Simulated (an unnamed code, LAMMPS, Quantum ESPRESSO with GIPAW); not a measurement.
# NMR parameters of a model of amorphous boron-doped silica, Si13B2O29, part 3 of 3

LAMMPS, the unnamed code and Quantum ESPRESSO with GIPAW; PBE.

So far. Step 3 (Electric field gradients): The largest coupling is 7.5 MHz, on O21 (bridging B-O-Si).

## (5) GIPAW: job nmr

Level of this step: DFT, PBE, plane-wave PAW (pslibrary 1.0.0 recipes), scalar-relativistic, GIPAW shieldings (Quantum ESPRESSO with GIPAW).

Linear response to a magnetic field of long wavelength gives the induced current, and from it the shielding tensor of every atom at once.

File nmr.in:

```
&inputgipaw
  job = 'nmr'
  prefix = 'x'
  tmp_dir = './tmp/'
  restart_mode = 'from_scratch'
  verbosity = 'low'
  q_gipaw = 0.01
  spline_ps = .true.
  conv_threshold = 1.0d-12
  use_nmr_macroscopic_shape = .false.
  pawproj(1) = .true.
  pawproj(2) = .true.
  pawproj(3) = .true.
/
```

Started as:

```
$ mpirun -np 4 gipaw.x -in nmr.in > nmr.out
```

What it wrote:

```text
[banner, memory and clock lines left out]
[a note of our patched build left out]

     Parallelizing q-star over 1 images

     IMPORTANT: XC functional enforced from input :
     Exchange-correlation= PBE
                           (   1   4   3   4   0   0   0)
     Any further DFT definition will be discarded
     Please, verify this is what you really want

     Check: negative core charge=   -0.000003

     negative rho (up, down):  9.278E-05 0.000E+00
[...]
alpha_pv=     38.7975 eV

     spline_ps is .false., expect some extrapolation errors

     q-space interpolation up to    60.00 Rydberg

     GIPAW job: nmr
     NMR macroscopic correction: no
[...]
Computing the magnetic susceptibility     isolve=0    ethr=  0.1000E-11
     Starting from scratch
     k-point #    1 of     1      pool #  1

     End of magnetic susceptibility calculation

     f-sum rule (1st term):
          -218.4791          0.0664          0.0334
             0.0666       -218.4287          0.0987
             0.0330          0.0984       -218.4128

     f-sum rule (2nd term):
            -4.9702         -0.0012         -0.0001
            -0.0014         -4.9760          0.0071
            -0.0005          0.0079         -4.9837

     f-sum rule (should be  -223.4259):
          -223.4493          0.0652          0.0333
             0.0652       -223.4047          0.1058
             0.0325          0.1063       -223.3966

[... susceptibilities left out ...]
     Contributions to the NMR chemical shifts: -------------------------------

     Macroscopic shape contribution in ppm:                    0.00
             0.0000          0.0000          0.0000
             0.0000          0.0000          0.0000
             0.0000          0.0000          0.0000

     Core contribution in ppm:

     Atom  1  Si  pos: (  0.863786  0.043172  0.032460)  core sigma:         837.79
     Atom  2  Si  pos: (  0.840597  0.482908  0.927030)  core sigma:         837.79
     Atom  3  Si  pos: (  0.151613  0.624282  0.036400)  core sigma:         837.79
     Atom  4  Si  pos: (  0.897790  0.643164  0.510098)  core sigma:         837.79
     Atom  5  Si  pos: (  0.061172  0.155192  0.475675)  core sigma:         837.79
[...]
Atom 13  Si  pos: (  0.809874  0.332876  0.608566)  core sigma:         837.79
     Atom 14  B   pos: (  0.328128  0.376846  0.046719)  core sigma:         165.26
     Atom 15  B   pos: (  0.257443  0.369503  0.457627)  core sigma:         165.26
     Atom 16  O   pos: (  0.879159  0.927856  0.156239)  core sigma:         271.07
     Atom 17  O   pos: (  0.124281  0.311841  0.401981)  core sigma:         271.07
     Atom 18  O   pos: (  0.750758  0.718318  0.586337)  core sigma:         271.07
     Atom 19  O   pos: (  0.505667  0.041647  0.562661)  core sigma:         271.07
     Atom 20  O   pos: (  0.155483  0.136797  0.630168)  core sigma:         271.07
[...]
Atom 44  O   pos: (  0.241154  0.632062  0.801136)  core sigma:         271.07

     Bare contribution in ppm:

     Atom  1  Si  pos: (  0.863786  0.043172  0.032460)  bare sigma:         -25.56
[...]
Atom  2  Si  pos: (  0.840597  0.482908  0.927030)  bare sigma:         -25.22
[...]
Atom  3  Si  pos: (  0.151613  0.624282  0.036400)  bare sigma:         -25.50
[...]
Atom  4  Si  pos: (  0.897790  0.643164  0.510098)  bare sigma:         -25.97
[...]
Atom  5  Si  pos: (  0.061172  0.155192  0.475675)  bare sigma:         -25.46
[...]
Atom 13  Si  pos: (  0.809874  0.332876  0.608566)  bare sigma:         -25.93
[...]
Atom 14  B   pos: (  0.328128  0.376846  0.046719)  bare sigma:         -51.30
[...]
Atom 15  B   pos: (  0.257443  0.369503  0.457627)  bare sigma:         -50.59
[...]
O      19    anisotropy:     94.58    eta:    0.0918
[...]
Atom 20  O   pos: (  0.155483  0.136797  0.630168)  Total sigma:         202.11
[...]
O      20    anisotropy:     79.83    eta:    0.0363
[...]
Atom 21  O   pos: (  0.455417  0.304841  0.095348)  Total sigma:         192.71
[...]
O      21    anisotropy:   -116.10    eta:    0.1543
[...]
Atom 22  O   pos: (  0.327694  0.006751  0.816757)  Total sigma:         194.26
[...]
O      22    anisotropy:     72.78    eta:    0.3507
[...]
Atom 23  O   pos: (  0.744361  0.630471  0.876791)  Total sigma:         205.04
[...]
O      23    anisotropy:     85.78    eta:    0.2204
[...]
Atom 24  O   pos: (  0.629589  0.306658  0.602855)  Total sigma:         203.72
[...]
O      24    anisotropy:     66.88    eta:    0.1400
[...]
Atom 25  O   pos: (  0.553605  0.833036  0.764770)  Total sigma:         211.91
[...]
O      25    anisotropy:     85.35    eta:    0.2214
[...]
Atom 26  O   pos: (  0.326235  0.790217  0.569524)  Total sigma:         207.85
[...]
O      26    anisotropy:     73.01    eta:    0.1979
[...]
Atom 27  O   pos: (  0.847056  0.897023  0.796085)  Total sigma:         201.84
[...]
O      27    anisotropy:     61.23    eta:    0.1481
[...]
Atom 28  O   pos: (  0.379500  0.281010  0.441671)  Total sigma:         171.84
[...]
O      28    anisotropy:   -117.61    eta:    0.0595
[...]
Atom 29  O   pos: (  0.143296  0.780233  0.135356)  Total sigma:         208.12
[...]
O      29    anisotropy:     65.83    eta:    0.2153
[...]
Atom 30  O   pos: (  0.081409  0.007025  0.370403)  Total sigma:         222.58
[...]
O      30    anisotropy:     89.71    eta:    0.1224
[...]
Atom 31  O   pos: (  0.722928  0.427525  0.131346)  Total sigma:         206.50
[...]
O      31    anisotropy:     68.03    eta:    0.0572
[...]
Atom 32  O   pos: (  0.861749  0.465692  0.494504)  Total sigma:         196.97
[...]
O      32    anisotropy:     63.85    eta:    0.2882
[...]
Atom 33  O   pos: (  0.886358  0.176506  0.549275)  Total sigma:         197.74
[...]
O      33    anisotropy:     63.23    eta:    0.3649
[...]
Atom 34  O   pos: (  0.042730  0.684086  0.590736)  Total sigma:         201.20
[...]
O      34    anisotropy:     77.27    eta:    0.1138
[...]
Atom 35  O   pos: ( -0.017876  0.555940  0.027611)  Total sigma:         211.54
[...]
O      35    anisotropy:     87.80    eta:    0.0635
[...]
Atom 36  O   pos: (  0.275647  0.507960  0.111972)  Total sigma:         171.74
[...]
O      36    anisotropy:    -97.78    eta:    0.3918
[...]
Atom 37  O   pos: (  0.858797  0.373010  0.780240)  Total sigma:         202.49
[...]
O      37    anisotropy:     74.01    eta:    0.2109
[...]
Atom 38  O   pos: (  0.925594  0.717721  0.348425)  Total sigma:         209.20
[...]
O      38    anisotropy:     80.83    eta:    0.0186
[...]
Atom 39  O   pos: (  0.270453  0.505011  0.526637)  Total sigma:         194.26
[...]
Atom 40  O   pos: (  0.716621  0.148993  0.051791)  Total sigma:         202.46
[...]
O      40    anisotropy:     80.61    eta:    0.0674
[...]
Atom 41  O   pos: (  0.050027  0.110865  0.908540)  Total sigma:         211.78
[...]
O      41    anisotropy:     93.40    eta:    0.1170
[...]
Atom 42  O   pos: (  0.272199  0.293859  0.860936)  Total sigma:         180.26
[...]
O      42    anisotropy:    -97.51    eta:    0.6082
[...]
Atom 43  O   pos: (  0.626042  0.202909  0.322546)  Total sigma:         210.41
[...]
O      43    anisotropy:     84.17    eta:    0.1717
[...]
Atom 44  O   pos: (  0.241154  0.632062  0.801136)  Total sigma:         208.38
[...]
O      44    anisotropy:     81.48    eta:    0.0595
[...]
```

This build of gipaw.x prints that it isn't audited and that its numbers are no references by themselves.

The f-sum rule, a check on cutoff and mesh, is missed by at most 0.029 electrons on its diagonal, or 6.7e-4 an atom. Its off-diagonal terms don't vanish on a single k-point.

## (6) Sites, surroundings and shifts

To read the numbers as a spectroscopist would, each atom is sorted by its first and second neighbours.

To turn shieldings into shifts, lines fitted to measured solids are used. 29Si: δ = (307.6 − σ) / 1.246, zero at TMS, fitted to 11 measured sites in Al2Si2O5(OH)4, Al2SiO5, BaSiO3, Li2Si2O5, LiAlSi2O6, Mg3Si4O10(OH)2, Na2Si2O5, SiO2 and SrLi2SiO4 and others, with a scatter of 1.4 ppm (standard error over the points kept); 11B: δ = (94.1 − σ) / 0.982, zero at BF3·OEt2, fitted to 4 measured sites in BN, Ca(BH4)2, CaB2Si2O8 and Na2Al2B2O7, with a scatter of 0.19 ppm (standard error over the points kept); 17O: δ = (263.5 − σ) / 1.182, zero at liquid water, fitted to 7 measured sites in Al2O3, Li2SO4·H2O, MgO, Na2Si2O5 and SiO2, with a scatter of 5.0 ppm (standard error over the points kept). Those crystals were relaxed in atoms and cell by the unnamed code on the PAW set used for this model (soft_1). The σ that goes into the lines is σ_iso plus the shape term of a spherical sample, 6.8 ppm here. The silicon line rests on four-coordinate oxides alone. NaBH4 (an ordered model of a disordered phase, 8 ppm off the line) was left out of the boron fit. Of the shifts, some of 29Si (fitted from -108.5 to -68 ppm) lie beyond the fitted range, where the error can exceed the scatter.

The shieldings hold no macroscopic shape term. Neighbours count within bond cut-offs, each next neighbour once, also across a shared edge; Qn counts bridges to any network cation, and angles are those at anions between two network cations; modifiers count anions within a fixed reach (Li 2.6, Na and Ca 3.0, Sr 3.2, Ba 3.4, K 3.45 Å to O), and bonds to H stay out of an anion's mean; (×n) marks like atoms. Qn is a tetrahedron with n bridging anions; a number in brackets is a coordination number. C_Q is for 11B and 17O.

```csv
atom,surroundings,further,mean bond (Å),bridge angle (°),σ_iso (ppm),span (ppm),δ_iso (ppm),C_Q (MHz),η_Q
Si1,Q4,next 4 Si,1.626,144,433.5,19.1,-106.5,-,-
Si2,Q4,next 4 Si,1.635,148,438.5,34.7,-110.5,-,-
Si3,Q4,"next 1 B, 3 Si",1.642,143,431.7,34.6,-105.0,-,-
Si4,Q4,next 4 Si,1.621,139,426.7,34.4,-101.0,-,-
Si5,Q4,"next 1 B, 3 Si",1.633,140,432.8,39.3,-105.9,-,-
Si6,Q4,next 4 Si,1.625,139,427.5,16.9,-101.7,-,-
Si7,Q4,"next 1 B, 3 Si",1.625,147,438.9,21.7,-110.8,-,-
Si8,Q4,"next 1 B, 3 Si",1.637,147,440.1,16.0,-111.8,-,-
Si9,Q4,"next 1 B, 3 Si",1.628,146,437.5,21.4,-109.7,-,-
Si10,Q4,next 4 Si,1.634,143,431.4,16.4,-104.8,-,-
Si11,Q4,next 4 Si,1.638,141,428.6,12.5,-102.6,-,-
Si12,Q4,"next 1 B, 3 Si",1.626,146,436.9,23.3,-109.2,-,-
Si13,Q4,next 4 Si,1.632,135,423.7,14.4,-98.6,-,-
B14,B[3],next 3 Si,1.382,142,76.9,10.1,10.6,2.36,0.12
B15,B[3],next 3 Si,1.367,145,77.9,7.8,9.6,2.47,0.08
O16,bridging Si-O-Si,-,1.623,142,201.6,-,46.6,-5.94,0.20
O17,bridging B-O-Si,-,1.515,118,166.9,-,76.0,-5.95,0.82
O18,bridging Si-O-Si,-,1.622,130,199.4,-,48.5,-5.03,0.51
O19,bridging Si-O-Si,-,1.640,155,215.3,-,35.0,-7.09,0.20
O20,bridging Si-O-Si,-,1.620,162,202.1,-,46.2,-6.52,0.06
O21,bridging B-O-Si,-,1.505,162,192.7,-,54.2,-7.51,0.41
O22,bridging Si-O-Si,-,1.635,132,194.3,-,52.8,-5.87,0.30
O23,bridging Si-O-Si,-,1.634,148,205.0,-,43.7,-6.43,0.16
O24,bridging Si-O-Si,-,1.631,127,203.7,-,44.8,-5.31,0.52
O25,bridging Si-O-Si,-,1.623,143,211.9,-,37.9,-6.21,0.15
O26,bridging Si-O-Si,-,1.634,133,207.8,-,41.4,-5.97,0.22
O27,bridging Si-O-Si,-,1.623,135,201.8,-,46.4,-5.50,0.42
O28,bridging B-O-Si,-,1.477,158,171.8,-,71.8,-6.65,0.49
O29,bridging Si-O-Si,-,1.648,133,208.1,-,41.1,-6.44,0.16
O30,bridging Si-O-Si,-,1.637,153,222.6,-,28.9,-6.94,0.07
O31,bridging Si-O-Si,-,1.637,136,206.5,-,42.5,-6.33,0.32
O32,bridging Si-O-Si,-,1.625,135,197.0,-,50.6,-5.89,0.34
O33,bridging Si-O-Si,-,1.637,128,197.7,-,49.9,-5.58,0.41
O34,bridging Si-O-Si,-,1.630,146,201.2,-,47.0,-6.04,0.12
O35,bridging Si-O-Si,-,1.629,162,211.5,-,38.2,-6.95,0.11
O36,bridging B-O-Si,-,1.524,126,171.7,-,71.9,-6.19,0.27
O37,bridging Si-O-Si,-,1.638,148,202.5,-,45.9,-6.47,0.14
O38,bridging Si-O-Si,-,1.615,145,209.2,-,40.2,-6.04,0.23
O39,bridging B-O-Si,-,1.491,158,194.3,-,52.8,-6.99,0.50
O40,bridging Si-O-Si,-,1.630,148,202.5,-,45.9,-6.59,0.21
O41,bridging Si-O-Si,-,1.632,150,211.8,-,38.0,-6.55,0.08
O42,bridging B-O-Si,-,1.507,140,180.3,-,64.7,-6.56,0.66
O43,bridging Si-O-Si,-,1.640,144,210.4,-,39.2,-6.72,0.05
O44,bridging Si-O-Si,-,1.625,152,208.4,-,40.9,-6.52,0.06
```

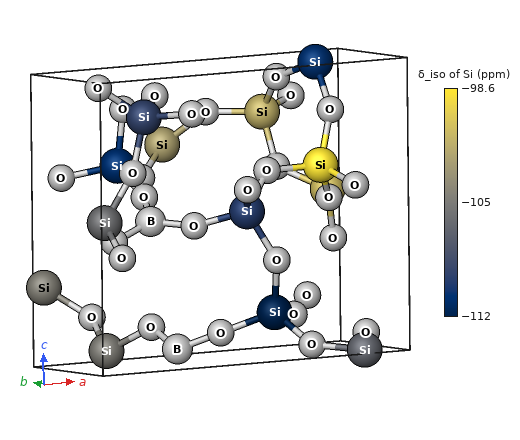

The Si atoms coloured by δ_iso. Bonds to atoms that aren't drawn are left out.

Gathered by surroundings (P_Q = |C_Q| (1 + η²/3)^½):

```csv
nucleus,surroundings,atoms,scale,mean (ppm),range (ppm),mean P_Q (MHz)
29Si,Q4,13,δ_iso,-106.0,-111.8 to -98.6,-
11B,B[3],2,δ_iso,10.1,9.6 to 10.6,2.42
17O,bridging B-O-Si,6,δ_iso,65.2,52.8 to 76.0,6.96
17O,bridging Si-O-Si,23,δ_iso,43.1,28.9 to 52.8,6.28
```

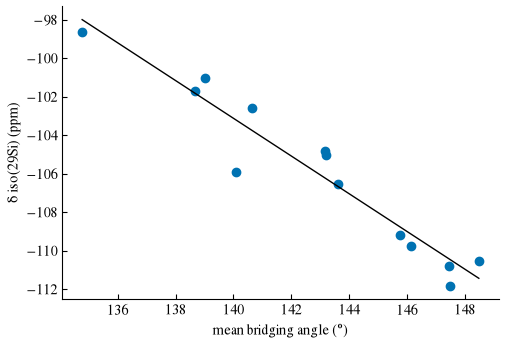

δ_iso of the Q4 sites against their mean bridging angle, with a straight-line fit.

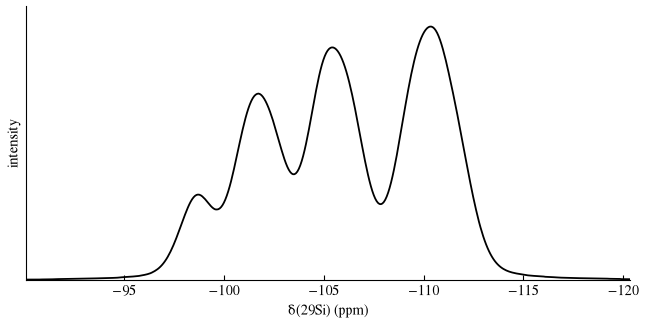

Simulated spectrum: 29Si MAS at 30 kHz, 9.4 T (79.6 MHz), lines broadened by 2 ppm; rigid lattice, with dipolar and J couplings left out. Well-separated maxima, weaker and overlapping ones left out (ppm: height): -98.7: 0.34, -101.7: 0.74, -105.4: 0.92, -110.3: 1.00.

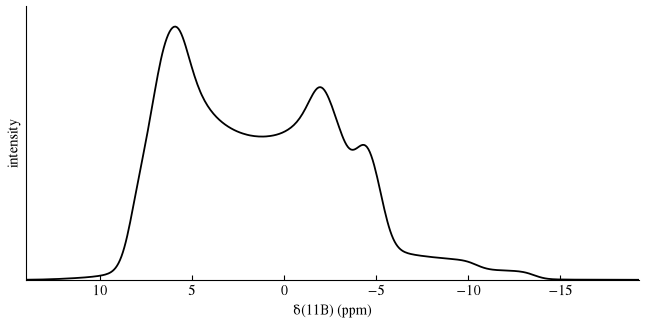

Simulated spectrum: 11B fast MAS, 9.4 T (128.4 MHz), central transition to second order, lines broadened by 1.2 ppm; rigid lattice, with dipolar and J couplings and satellite transitions left out. Well-separated maxima, weaker and overlapping ones left out (ppm: height): 5.9: 1.00, -2.0: 0.76.

## (7) What the settings change

One setting is changed on the same model to see how far the values hang on it.

Mean and r.m.s. change of σ_iso (ppm) by element against the run above.

```csv
run,Si mean,Si r.m.s.,B mean,B r.m.s.,O mean,O r.m.s.
GIPAW's own projectors,+0.5,0.5,+0.1,0.1,-2.5,2.5
```

## (8) A run with a fault

File scf.in:

```
&control
  calculation = 'scf'
  prefix = 'x'
  outdir = './tmp/'
  pseudo_dir = './'
/
&system
  ibrav = 0
  nat = 44
  ntyp = 3
  ecutwfc = 15
  ecutrho = 180
  nbnd = 116
  nosym = .true.
/
&electrons
  conv_thr = 1.0d-09
  mixing_beta = 0.7
  electron_maxstep = 100
/
ATOMIC_SPECIES
  Si 28.085 Si.pbe-n-kjpaw_psl.1.0.0-gipaw.UPF
  B 10.810 B.pbe-n-kjpaw_psl.1.0.0-gipaw.UPF
  O 15.999 O.pbe-n-kjpaw_psl.1.0.0-gipaw.UPF
CELL_PARAMETERS angstrom
  8.91819157 -0.07203449 0.23670287
  -0.07203449 8.79322868 -0.22932837
  0.23670287 -0.22932837 8.31887571
ATOMIC_POSITIONS crystal
  Si 0.86422299 0.05118521 0.01163259
  Si 0.81898797 0.52236505 0.98529512
[... 36 atom lines left out ...]
  O 0.25965140 0.52942981 0.57200116
  O 0.71712514 0.15807375 0.03949657
  O 0.02521879 0.13818257 0.97746063
  O 0.25036854 0.32432885 0.92513255
  O 0.61918246 0.21966455 0.33435420
  O 0.22350244 0.66584244 0.87117809
K_POINTS crystal
  1
  0.25 0.25 0.25 1
```

nmr.in is that of step 5.

What it wrote:

```text
[banner, memory and clock lines left out]
[a note of our patched build left out]

     Parallelizing q-star over 1 images

     IMPORTANT: XC functional enforced from input :
     Exchange-correlation= PBE
                           (   1   4   3   4   0   0   0)
     Any further DFT definition will be discarded
     Please, verify this is what you really want

     Check: negative core charge=   -0.000014

     negative rho (up, down):  1.352E-01 0.000E+00
[...]
alpha_pv=     63.3624 eV

     spline_ps is .false., expect some extrapolation errors

     q-space interpolation up to    18.00 Rydberg

     GIPAW job: nmr
     NMR macroscopic correction: no
[...]
Computing the magnetic susceptibility     isolve=0    ethr=  0.1000E-11
     Starting from scratch
     k-point #    1 of     1      pool #  1

     End of magnetic susceptibility calculation

     f-sum rule (1st term):
          -225.2009          0.7280          0.1220
             0.7262       -224.9810          1.2515
             0.1062          1.2423       -224.6159

     f-sum rule (2nd term):
            -1.9174          0.0037          0.0042
             0.0027         -1.9165          0.0022
             0.0041          0.0035         -1.9112

     f-sum rule (should be  -244.3925):
          -227.1184          0.7317          0.1261
             0.7290       -226.8976          1.2537
             0.1103          1.2458       -226.5272

[... susceptibilities left out ...]
     Contributions to the NMR chemical shifts: -------------------------------

     Macroscopic shape contribution in ppm:                    0.00
             0.0000          0.0000          0.0000
             0.0000          0.0000          0.0000
             0.0000          0.0000          0.0000

     Core contribution in ppm:

     Atom  1  Si  pos: (  0.863786  0.043172  0.032460)  core sigma:         837.79
     Atom  2  Si  pos: (  0.840597  0.482908  0.927030)  core sigma:         837.79
[...]
Atom 14  B   pos: (  0.328128  0.376846  0.046719)  core sigma:         165.26
     Atom 15  B   pos: (  0.257443  0.369503  0.457627)  core sigma:         165.26
     Atom 16  O   pos: (  0.879159  0.927856  0.156239)  core sigma:         271.07
     Atom 17  O   pos: (  0.124281  0.311841  0.401981)  core sigma:         271.07
[...]
Bare contribution in ppm:

     Atom  1  Si  pos: (  0.863786  0.043172  0.032460)  bare sigma:         -28.19
[...]
Atom  2  Si  pos: (  0.840597  0.482908  0.927030)  bare sigma:         -30.16
[...]
Atom 14  B   pos: (  0.328128  0.376846  0.046719)  bare sigma:         -37.53
[...]
Atom 15  B   pos: (  0.257443  0.369503  0.457627)  bare sigma:         -40.71
[...]
O      26    anisotropy:     22.76    eta:    0.2277
[...]
Atom 27  O   pos: (  0.847056  0.897023  0.796085)  Total sigma:         333.23
[...]
O      27    anisotropy:    -24.56    eta:    0.8980
[...]
Atom 28  O   pos: (  0.379500  0.281010  0.441671)  Total sigma:         319.37
[...]
Atom 29  O   pos: (  0.143296  0.780233  0.135356)  Total sigma:         334.60
[...]
O      29    anisotropy:    -50.54    eta:    0.5118
[...]
Atom 30  O   pos: (  0.081409  0.007025  0.370403)  Total sigma:         338.46
[...]
O      30    anisotropy:    -25.67    eta:    0.2237
[...]
Atom 31  O   pos: (  0.722928  0.427525  0.131346)  Total sigma:         328.98
[...]
O      31    anisotropy:     19.03    eta:    0.9869
[...]
Atom 32  O   pos: (  0.861749  0.465692  0.494504)  Total sigma:         329.78
[...]
O      32    anisotropy:    -28.16    eta:    0.9354
[...]
Atom 33  O   pos: (  0.886358  0.176506  0.549275)  Total sigma:         324.08
[...]
O      33    anisotropy:     33.02    eta:    0.8379
[...]
Atom 34  O   pos: (  0.042730  0.684086  0.590736)  Total sigma:         319.17
[...]
O      34    anisotropy:    -49.18    eta:    0.4537
[...]
Atom 35  O   pos: ( -0.017876  0.555940  0.027611)  Total sigma:         339.28
[...]
O      35    anisotropy:    -44.24    eta:    0.5506
[...]
Atom 36  O   pos: (  0.275647  0.507960  0.111972)  Total sigma:         322.37
[...]
O      36    anisotropy:    -33.36    eta:    0.7889
[...]
Atom 37  O   pos: (  0.858797  0.373010  0.780240)  Total sigma:         326.69
[...]
O      37    anisotropy:    -47.89    eta:    0.2866
[...]
Atom 38  O   pos: (  0.925594  0.717721  0.348425)  Total sigma:         326.71
[...]
O      38    anisotropy:     49.58    eta:    0.9220
[...]
Atom 39  O   pos: (  0.270453  0.505011  0.526637)  Total sigma:         342.25
[...]
O      39    anisotropy:     37.57    eta:    0.7289
[...]
Atom 40  O   pos: (  0.716621  0.148993  0.051791)  Total sigma:         299.00
[...]
O      40    anisotropy:    -33.14    eta:    0.3460
[...]
Atom 41  O   pos: (  0.050027  0.110865  0.908540)  Total sigma:         319.16
[...]
O      41    anisotropy:    -43.39    eta:    0.7550
[...]
Atom 42  O   pos: (  0.272199  0.293859  0.860936)  Total sigma:         326.65
[...]
O      42    anisotropy:    -15.37    eta:    0.4079
[...]
Atom 43  O   pos: (  0.626042  0.202909  0.322546)  Total sigma:         331.17
[...]
O      43    anisotropy:    -31.79    eta:    0.6086
[...]
Atom 44  O   pos: (  0.241154  0.632062  0.801136)  Total sigma:         326.78
[...]
O      44    anisotropy:    -20.84    eta:    0.7815
[...]
```

The run ends without an error, but the fault (a cutoff far too low) moves σ_iso of O17 by +155.9 ppm. Its numbers are not to be used.

## (9) Summary of results

```yaml
non_bridging_anions_per_network_cation: 0.00
share_of_four_coordinate_boron: 0 of 2
29si_in_q4: 13 atoms, mean δ_iso -106.0 ppm
11b_b_with_3_neighbours: 2 atoms, mean δ_iso 10.1 ppm, mean P_Q 2.42 MHz
17o_bridging_b_o_si: 6 atoms, mean δ_iso 65.2 ppm, mean P_Q 6.96 MHz
17o_bridging_si_o_si: 23 atoms, mean δ_iso 43.1 ppm, mean P_Q 6.28 MHz
```

What this shows: The 44 atoms fall into 4 classes of surroundings; 29Si covers δ_iso -111.8 to -98.6 ppm over Q4. Over the 13 sites of class Q4, δ_iso falls with the mean bridging angle, by 0.98 ppm for each degree (correlation -0.96). The cell shrank by 1.8 % in volume. With GIPAW's own projectors the shieldings of O move most, by 2.5 ppm r.m.s. The shares of structural units belong to this one small cell, cooled at 50 K/ps, and are not those of a real glass; strain and the lack of motion tend to raise C_Q of tetrahedral and modifier sites. In tests on four oxide crystals this set-up gave field gradients 4 to 9 % above those of a second PAW code at oxygen, and 6 % below at Al in corundum. The response used a single k-point, (¼, ¼, ¼). In tests on three oxide cells of about 25 atoms that left errors of 1 to 3.5 ppm on Si and Al, under 1 ppm on B, Li and H and 5 to 12 ppm on O (r.m.s., against a shifted 2×2×2 mesh); other nuclei were not tested. Spans missed by up to 10 ppm on Si and Al and by tens of ppm on O, so none are given for anions.

[Banner, clock, file and message-heading lines were taken out of the pw.x and gipaw.x logs.]

[Logs are printed without paths, hosts, clocks, repeated set-up lines and the standing remarks that a program may print on its own settings, such as how far it seeks lower states.]

[Hosts, paths, dates, database ids (printed as entryN), source tags and the programs' standing remarks are cut or masked in the printed files.]

[Where a shifted k mesh is named, it is that of the shielding runs; field gradients and relaxations by the unnamed code can have run on the unshifted mesh.]

[This study's Quantum ESPRESSO runs used a patched development version (8.0dev).]
